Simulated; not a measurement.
# Short-range order in 80SiO₂–10CaO–10Al₂O₃ (mol %) glass

An 80SiO₂–10CaO–10Al₂O₃ (mol %) glass at 2.47 g/cm³. 124 atoms were melted at 4000 K with the pair potential of Pedone and co-workers (2006) and cooled to 300 K at 60 K/ps. After that cell and atoms were relaxed with PBE, which took the density from 2.41 to 2.47 g/cm³. g(r) compares the number of pairs at each distance with that of a uniform spread of atoms; distances are smeared by 0.05 Å. Other pairs aren't drawn.

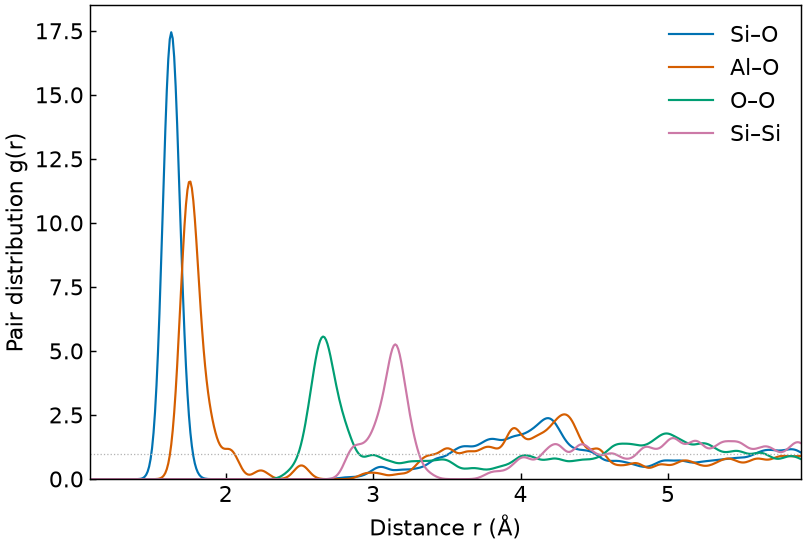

The Si–O bonds average 1.64 Å, with a spread of 0.03 Å, and no Si–O pair lies between 1.76 and 2.81 Å, so neighbours can be counted without a choice of cutoff: every Si atom has four. The first O–O peak is at 2.66 Å, 1.62 times the bond length; in a regular tetrahedron the edge is 1.63 times the distance from the centre to a corner. The Al–O bonds average 1.85 Å, with a spread of 0.20 Å. Any cutoff between 2.52 and 2.95 Å counts the same neighbours: 4.50 for each Al atom on average. Real glass of this kind has fewer aluminium atoms without exactly four oxygens; some of these come from the fast quench. Beyond 5.9 Å, half the width of the box, the cell's own copies would show.

Unless a measurement is named, the values are calculated.

Run time: 3.4 min on 8 threads of Intel Xeon at 2.70GHz, shared host (cell relaxation, PBE, CaAl2Si8O20, 124 atoms, k-mesh 1×1×1, cutoff 420 eV).
